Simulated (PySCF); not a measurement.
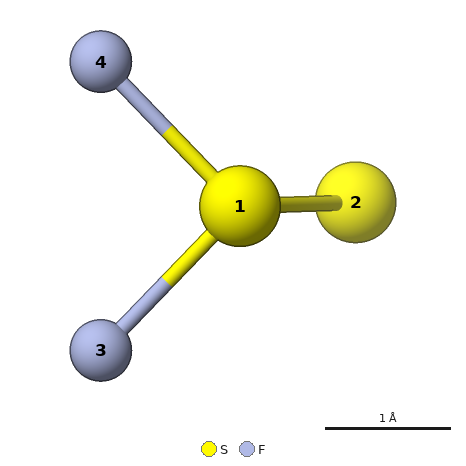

Computed geometry: PBE0/def2-TZVP optimisation.

What are the angles S2–S1–F3, F3–S1–F4?

| angle | degrees |
| --- | --- |
| S2–S1–F3 | 107.9 |
| F3–S1–F4 | 92.0 |

Time and hardware: the run behind this (4 atoms in its input) took 32 s of wall time on 4 threads of Intel Xeon 6975P-C (Granite Rapids). The host was shared with other jobs.
